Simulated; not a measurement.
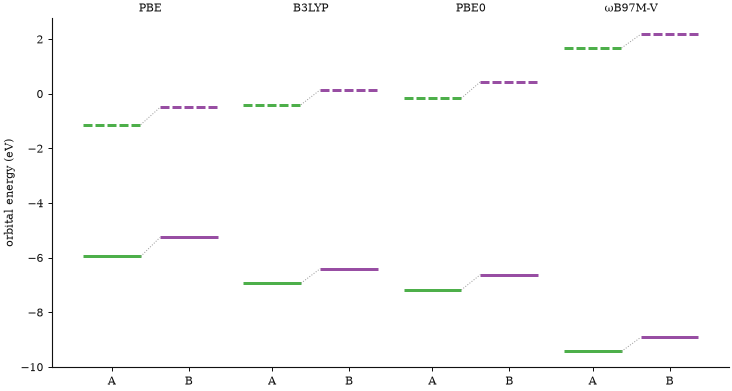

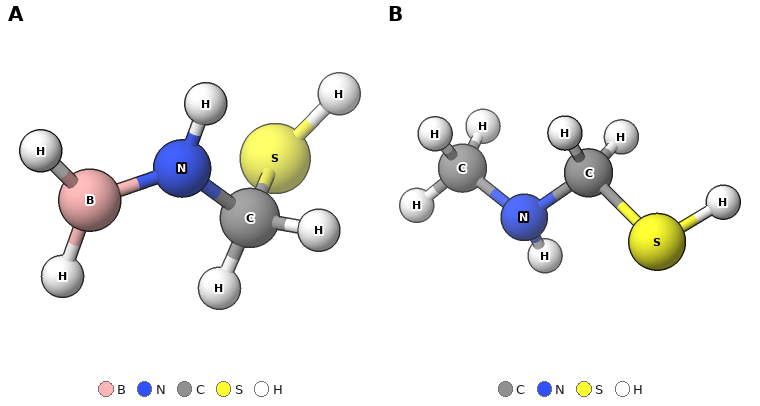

One change: A, CH₆BNS (SMILES BNCS), becomes B, C₂H₇NS (SMILES CNCS). BH₂ on N is replaced by CH₃. HOMO (solid) and LUMO (dashed) computed in def2-TZVPP at PBE0-D4/def2-TZVP geometries, both minima by their frequencies, gas phase. Empty levels above zero depend strongly on the basis.

Q: What does the change do to HOMO and LUMO?

A: PBE: the HOMO rises by 0.69 eV, the LUMO rises by 0.63 eV, and the separation goes from 4.82 to 4.76 eV. B3LYP: the HOMO rises by 0.53 eV, the LUMO rises by 0.55 eV, and the separation goes from 6.53 to 6.55 eV. PBE0: the HOMO rises by 0.56 eV, the LUMO rises by 0.61 eV, and the separation goes from 7.02 to 7.06 eV. ωB97M-V: the HOMO rises by 0.51 eV, the LUMO rises by 0.50 eV, and the separation goes from 11.11 to 11.09 eV.

Q: Do the functionals agree on the effect?

A: They agree on the direction for both levels; the HOMO shift lies between 0.51 and 0.69 eV and the LUMO shift between 0.50 and 0.63 eV, while the separations themselves differ by up to 6.3 eV between functionals.

Caveats: one conformer of each flexible molecule.
